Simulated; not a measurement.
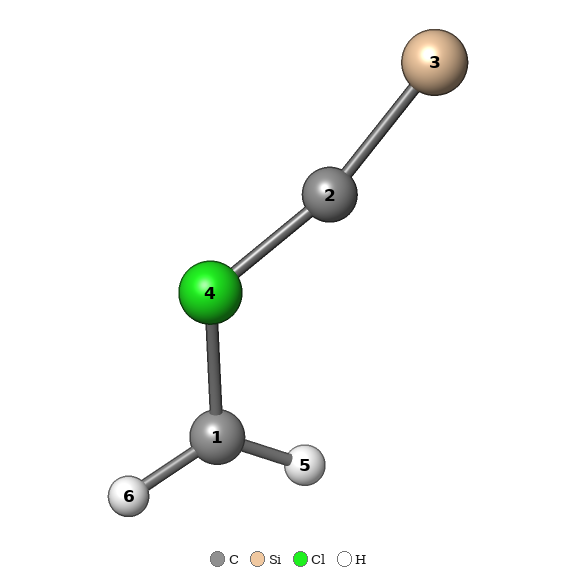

The species has charge +1 and is a spin singlet. The computed structure is the end point of a PBE0-D4/def2-TZVP optimisation. No frequency run is at hand to confirm it as a minimum.

List the bonds and their lengths.

```
  bond  length (Å)
C1–Cl4       1.618
 C1–H5       1.083
 C1–H6       1.084
C2–Si3       1.700
C2–Cl4       1.557
```

Timing: the PBE0-D4/def2-TZVP run behind this (6 atoms in its input) took 28 s of wall time on 2 threads of Intel Xeon 6975P-C. The host was shared, so the time is rough. The program was a development build.
